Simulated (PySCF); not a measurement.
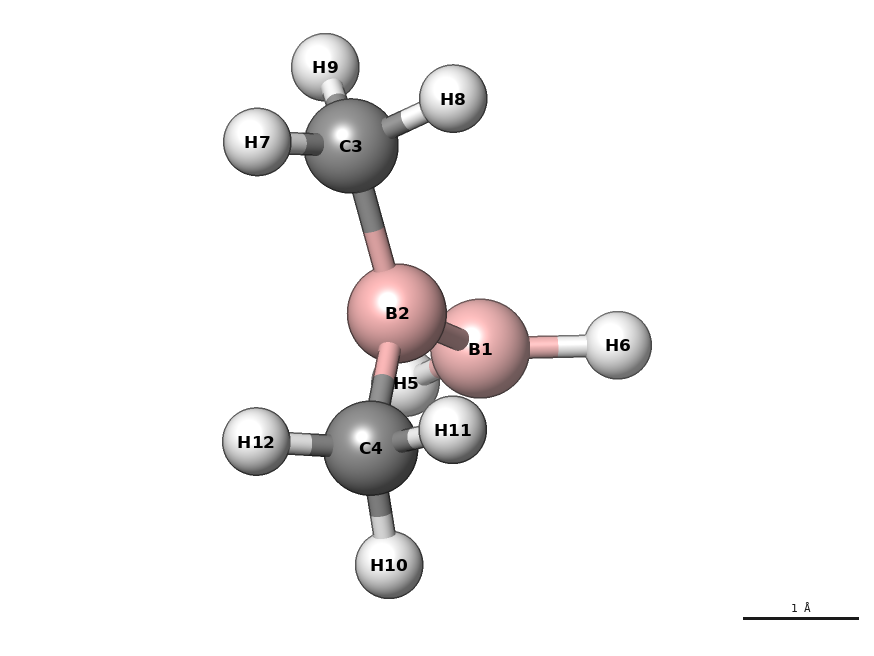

The view is orthographic, and the bar gives the scale. The computed structure is the end point of a PBE0-D3(BJ)/def2-SVP optimisation. No frequency run is at hand to confirm it as a minimum.

Write Cartesian coordinates in Å in the frame of the picture: x to the right, y up, z towards the viewer, origin at the mean of the atomic positions.

```xyz
12
C2H8B2
B    0.73  -0.33  -1.60
B    0.00  -0.02  -0.14
C   -0.40   1.44   0.30
C   -0.22  -1.20   0.89
H    0.08  -0.63  -2.58
H    1.94  -0.30  -1.77
H   -1.22   1.48   1.03
H    0.50   1.85   0.80
H   -0.62   2.13  -0.53
H   -0.06  -2.22   0.51
H    0.49  -1.04   1.72
H   -1.22  -1.14   1.35
```

Time and hardware: the PBE0-D3(BJ)/def2-SVP geometry optimisation behind this (12 atoms in its input) needed 8.5 s of wall time on one thread (processor not recorded).
